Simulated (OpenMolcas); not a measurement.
# HS (SMILES [SH]), step by step

Wanted: a single-point energy (UHF/pcseg-0), then the energy (CASSCF(3,3)/pcseg-0), then a single-point energy (CASPT2(3,3)/pcseg-0), then the energy (SC-NEVPT2(3,3)/pcseg-0), then a single-point energy (MRCI(3,3)/pcseg-0) of HS. 

Program for the calculation: OpenMolcas 26.06.

2 further runs of the same task are left out: 1 that didn't finish, 1 set aside as unsound or not needed.

### 1 The molecule

The species is HS (2 atoms), meant as a doublet with charge 0. As SMILES, `[SH]`. The S1–H2 distance was set to 1.663 Å, away from the relaxed value.

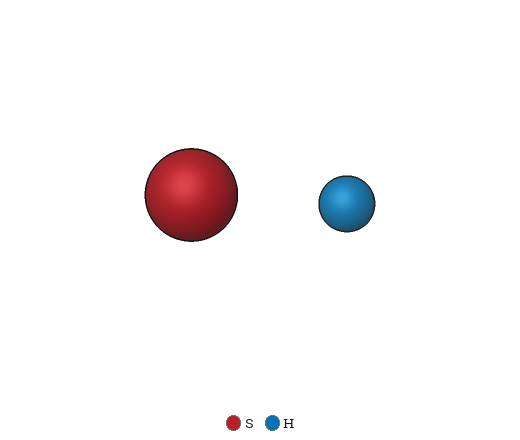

The structure, seen from a chosen angle (sulfur red, hydrogen blue).

### 2 The energy at UHF/pcseg-0 (run 1)

The input, geom.xyz:

```xyz
2

S      0.852035    -0.278512     0.438145
H     -0.568010     0.185670    -0.292090
```

The input, step1.inp:

```
* HS Hartree-Fock

&GATEWAY
 BasLib=$CurrDir
 Coord=geom.xyz
 Basis=pcseg-0
 Group=NoSym

&SEWARD

&SCF
 UHF
 Spin=2
 Scramble=0.25
 PrOrbitals=1 1
```

The basis set pcseg-0 is read from a file made from the Basis Set Exchange's data (not shown).

Launch:

```
export MOLCAS_MEM=1860
pymolcas step1.inp > step1.log
```

The log of the run, shortened:

```text
--- Start Module: gateway ---
[...]
--- Stop Module: gateway /rc=_RC_ALL_IS_WELL_ ---
--- Start Module: seward ---
[...]
      Basis functions           15
--- Stop Module: seward /rc=_RC_ALL_IS_WELL_ ---
--- Start Module: scf ---
[...]
       Convergence after  14 Iterations
[...]
::    Total SCF energy                               -397.5494481145
[...]
      Total spin, S                                     0.5216503474
[...]
      Total electronic charge=   17.000000
      Total            charge=   -0.000000
[...]
      Dipole Moment (debye):
      Origin of the operator (angstrom)=    0.8086   -0.2643    0.4158
                   X= -1.0130E+00               Y=  3.3113E-01               Z= -5.2092E-01           Total=  1.1863E+00
      Quadrupole Moment (debye*angstrom):
[...]
--- Stop Module: scf /rc=_RC_ALL_IS_WELL_ ---
[...]
```

It took 1.5 s on 1 thread of Arm Neoverse V2, shared host; peak memory 0.37 GiB.

### 3 The energy at CASSCF(3,3)/pcseg-0 (run 2)

geom.xyz is that of step 2.

The input, step2.inp:

```
>>> EXPORT MOLCAS_PRINT=2
&gateway
baslib
$CurrDir
coord
geom.xyz
basis
pcseg-0
group
NoSym
&seward
&rasscf
fileorb
$CurrDir/step1.UnaOrb
spin
2
nactel
3 0 0
inactive
7
ras2
3
orblisting
Nothing
orbappear
Compact
```

The basis set pcseg-0 is read from a file made from the Basis Set Exchange's data (not shown).

Launch:

```
export MOLCAS_MEM=1860
pymolcas step2.inp > step2.log
```

The log of the run, shortened:

```text
--- Start Module: gateway ---
[...]
--- Stop Module: gateway /rc=_RC_ALL_IS_WELL_ ---
--- Start Module: seward ---
[...]
      Basis functions           15
--- Stop Module: seward /rc=_RC_ALL_IS_WELL_ ---
--- Start Module: rasscf ---
[...]
      Number of active orbitals                  3
[...]
      Spin quantum number                      0.5
[...]
      Active orbitals                            3
[...]
      Number of CSFs                             8
[...]
      Number of root(s) required                 1
[...]
      Convergence after  9 iterations
[...]
      printout of CI-coefficients larger than  0.05 for root  1
      energy=    -397.578171
      conf/sym  111     Coeff  Weight
             1  2u0  -0.97929 0.95902
             4  udu  -0.05819 0.00339
             8  0u2  -0.19097 0.03647
      Natural orbitals and occupation numbers for root  1
      sym 1:   1.922549   1.000000   0.077451
      ************************************************************************************************************************
      *                                                    Final results                                                     *
[...]
::    RASSCF root number  1 Total energy:   -397.57817084
[...]
      Total electronic charge=   17.000000
      Total            charge=   -0.000000
[...]
      Dipole Moment (debye):
      Origin of the operator (angstrom)=    0.8086   -0.2643    0.4158
                   X= -8.6296E-01               Y=  2.8208E-01               Z= -4.4376E-01           Total=  1.0105E+00
      Quadrupole Moment (debye*angstrom):
[...]
--- Stop Module: rasscf /rc=_RC_ALL_IS_WELL_ ---
[...]
```

Run time: 1.5 s. Hardware: 1 thread of Arm Neoverse V2, shared host; peak memory 0.37 GiB.

### 4 A single-point energy at CASPT2(3,3)/pcseg-0 (run 3)

geom.xyz is that of step 3.

The input, step3.input:

```
* HS CASPT2
>>> EXPORT MOLCAS_PRINT=2

&GATEWAY
 BasLib=$CurrDir
 Coord=geom.xyz
 Basis=pcseg-0
 Group=NoSym

&SEWARD

&RASSCF
 FileOrb=$CurrDir/step2.RasOrb
 Spin=2
 Nactel=3 0 0
 Inactive=7
 Ras2=3
 OrbListing=Nothing
 OrbAppear=Compact

&CASPT2
 Imaginary=0.1
 Frozen=5
```

The basis set pcseg-0 is read from a file made from the Basis Set Exchange's data (not shown).

Launch:

```
export MOLCAS_MEM=1860
pymolcas step3.input > step3.log
```

The log of the run, shortened:

```text
--- Start Module: gateway ---
[...]
--- Stop Module: gateway /rc=_RC_ALL_IS_WELL_ ---
[...]
      Basis functions           15
[...]
--- Start Module: rasscf ---
[...]
      Number of active orbitals                  3
[...]
      Spin quantum number                      0.5
[...]
      Active orbitals                            3
[...]
      Number of CSFs                             8
[...]
      Number of root(s) required                 1
[...]
      Convergence after  4 iterations
[...]
      printout of CI-coefficients larger than  0.05 for root  1
      energy=    -397.578171
      conf/sym  111     Coeff  Weight
             1  2u0  -0.97929 0.95902
             4  udu  -0.05819 0.00339
             8  0u2  -0.19097 0.03647
      Natural orbitals and occupation numbers for root  1
      sym 1:   1.922547   1.000000   0.077453
      ************************************************************************************************************************
      *                                                    Final results                                                     *
[...]
::    RASSCF root number  1 Total energy:   -397.57817084
[...]
      Total electronic charge=   17.000000
      Total            charge=   -0.000000
[...]
      Dipole Moment (debye):
      Origin of the operator (angstrom)=    0.8086   -0.2643    0.4158
                   X= -8.6290E-01               Y=  2.8206E-01               Z= -4.4373E-01           Total=  1.0105E+00
      Quadrupole Moment (debye*angstrom):
[...]
--- Stop Module: rasscf /rc=_RC_ALL_IS_WELL_ ---
--- Start Module: caspt2 ---
[...]
 ###    WARNING: User changed nr of frozen orbitals.                         ###
 ###############################################################################
[...]
      E2 (Variational):          -0.0260191859
      Total energy:            -397.6041900220
[...]
      Reference weight:           0.99027
[...]
::    CASPT2 Root  1     Total energy:   -397.60419002
[...]
--- Stop Module: caspt2 /rc=_RC_ALL_IS_WELL_ ---
[...]
```

Run time: 1.5 s. Hardware: 1 thread of Arm Neoverse V2, shared host; peak memory 0.37 GiB.

### 5 The energy at SC-NEVPT2(3,3)/pcseg-0 (run 4)

geom.xyz is that of step 4.

The input, step4.inp:

```
* HS NEVPT2

&GATEWAY
  BasLib=$CurrDir
  Coord=geom.xyz
  Basis=pcseg-0
  Group=NoSym

&SEWARD

&RASSCF
  FileOrb=$CurrDir/step2.RasOrb
  Spin=2
  Nactel=3 0 0
  Inactive=7
  Ras2=3
  OrbListing=Nothing
  OrbAppear=Compact

&CASPT2
  SC-NEVPT2
  Frozen=5
```

The basis set pcseg-0 is read from a file made from the Basis Set Exchange's data (not shown).

Launch:

```
export MOLCAS_MEM=1860
pymolcas step4.inp > step4.log
```

The log of the run, shortened:

```text
--- Start Module: gateway ---
[...]
--- Stop Module: gateway /rc=_RC_ALL_IS_WELL_ ---
[...]
      Basis functions           15
[...]
--- Start Module: rasscf ---
[...]
      Number of active orbitals                  3
[...]
      Spin quantum number                      0.5
[...]
      Active orbitals                            3
[...]
      Number of CSFs                             8
[...]
      Number of root(s) required                 1
[...]
      Convergence after  4 iterations
[...]
      printout of CI-coefficients larger than  0.05 for root  1
      energy=    -397.578171
      conf/sym  111     Coeff  Weight
             1  2u0  -0.97929 0.95902
             4  udu  -0.05819 0.00339
             8  0u2  -0.19097 0.03647
      Natural orbitals and occupation numbers for root  1
      sym 1:   1.922547   1.000000   0.077453
      ************************************************************************************************************************
      *                                                    Final results                                                     *
[...]
::    RASSCF root number  1 Total energy:   -397.57817084
[...]
      Total electronic charge=   17.000000
      Total            charge=   -0.000000
[...]
      Dipole Moment (debye):
      Origin of the operator (angstrom)=    0.8086   -0.2643    0.4158
                   X= -8.6290E-01               Y=  2.8206E-01               Z= -4.4373E-01           Total=  1.0105E+00
      Quadrupole Moment (debye*angstrom):
[...]
--- Stop Module: rasscf /rc=_RC_ALL_IS_WELL_ ---
--- Start Module: caspt2 ---
[...]
 ###    WARNING: User changed nr of frozen orbitals.                         ###
 ###############################################################################
[...]
      E2 (Variational):          -0.0256359099
[...]
      E2 (Variational):          -0.0256080646
      Total energy:            -397.6037789007
[...]
      Reference weight:           0.99057
[...]
::    SC-NEVPT2 Root  1     Total energy:   -397.60377890
[...]
--- Stop Module: caspt2 /rc=_RC_ALL_IS_WELL_ ---
[...]
```

Wall time 1.5 s (1 thread of Arm Neoverse V2, shared host); peak memory 0.37 GiB.

### 6 A single-point energy at MRCI(3,3)/pcseg-0 (run 5)

geom.xyz is that of step 5.

The input, step5.input:

```
&GATEWAY
BASLIB=$CurrDir
COORD=geom.xyz
BASIS=pcseg-0
GROUP=NoSym
&SEWARD
&RASSCF
FILEORB=$CurrDir/step2.RasOrb
SPIN=2
NACTEL=3 0 0
INACTIVE=7
RAS2=3
ORBLISTING=Nothing
ORBAPPEAR=Compact
&MOTRA
LUMORB
FROZEN=5
&GUGA
ELECTRONS=7
SPIN=2
INACTIVE=2
ACTIVE=3
CIALL=1
&MRCI
SDCI
```

The basis set pcseg-0 is read from a file made from the Basis Set Exchange's data (not shown).

Launch:

```
export MOLCAS_MEM=1860
pymolcas step5.input > step5.log
```

The log of the run, shortened:

```text
--- Start Module: gateway ---
[...]
--- Stop Module: gateway /rc=_RC_ALL_IS_WELL_ ---
[...]
      Basis functions           15
[...]
      Number of active orbitals                  3
[...]
      Spin quantum number                      0.5
[...]
      Active orbitals                            3
[...]
      Number of CSFs                             8
[...]
      Number of root(s) required                 1
[...]
      Convergence after  4 iterations
[...]
      printout of CI-coefficients larger than  0.05 for root  1
      energy=    -397.578171
      conf/sym  111     Coeff  Weight
             1  2u0  -0.97929 0.95902
             4  udu  -0.05819 0.00339
             8  0u2  -0.19097 0.03647
      Natural orbitals and occupation numbers for root  1
      sym 1:   1.922547   1.000000   0.077453
      ************************************************************************************************************************
      *                                                    Final results                                                     *
[...]
::    RASSCF root number  1 Total energy:   -397.57817084
[...]
      Dipole Moment (debye):
      Origin of the operator (angstrom)=    0.8086   -0.2643    0.4158
                   X= -8.6290E-01               Y=  2.8206E-01               Z= -4.4373E-01           Total=  1.0105E+00
      Quadrupole Moment (debye*angstrom):
[...]
      *** WARNING: Default frozen orbitals is overwritten by user input.
      *** Default values:   5
[...]
--- Start Module: guga ---
[...]
--- Stop Module: guga /rc=_RC_ALL_IS_WELL_ ---
--- Start Module: mrci ---
[...]
       (But an ACPF correction will be computed)
       USE THE DEFAULT ACPF G-VALUE GFAC=  0.28571428571428570
[...]
                      CI ENERGY:  -397.60941721
[...]
                ACPF CORRECTION:    -0.00032529
[...]
      Total electronic charge=   17.000000
      Total            charge=   -0.000000
[...]
     ACPF CORRECTION:     -0.00032529
[...]
  CI State   1     Total energy:   -397.60941721     QDav:     -0.00045732     QACPF:     -0.00032529
[...]
--- Stop Module: mrci /rc=_RC_ALL_IS_WELL_ ---
[...]
```

It took 1.6 s on 1 thread of Arm Neoverse V2, shared host; peak memory 0.37 GiB.

### 7 What came out

```
                                                     quantity          value
                             run 1, UHF/pcseg-0: total energy  -397.54945 Eh
                            run 1, UHF/pcseg-0: dipole moment         1.19 D
       run 1, UHF/pcseg-0: HOMO energy (highest over α and β)      -10.26 eV
        run 1, UHF/pcseg-0: LUMO energy (lowest over α and β)        0.34 eV
                                     run 1, UHF/pcseg-0: ⟨S²⟩          0.794
                     run 2, CASSCF(3,3)/pcseg-0: total energy  -397.57817 Eh
   run 2, CASSCF(3,3)/pcseg-0: dipole moment (CASSCF density)         1.01 D
                     run 3, CASPT2(3,3)/pcseg-0: total energy  -397.60419 Eh
   run 3, CASPT2(3,3)/pcseg-0: dipole moment (CASSCF density)         1.01 D
                  run 4, SC-NEVPT2(3,3)/pcseg-0: total energy  -397.60378 Eh
run 4, SC-NEVPT2(3,3)/pcseg-0: dipole moment (CASSCF density)         1.01 D
                       run 5, MRCI(3,3)/pcseg-0: total energy  -397.60942 Eh
     run 5, MRCI(3,3)/pcseg-0: dipole moment (CASSCF density)         1.01 D
```
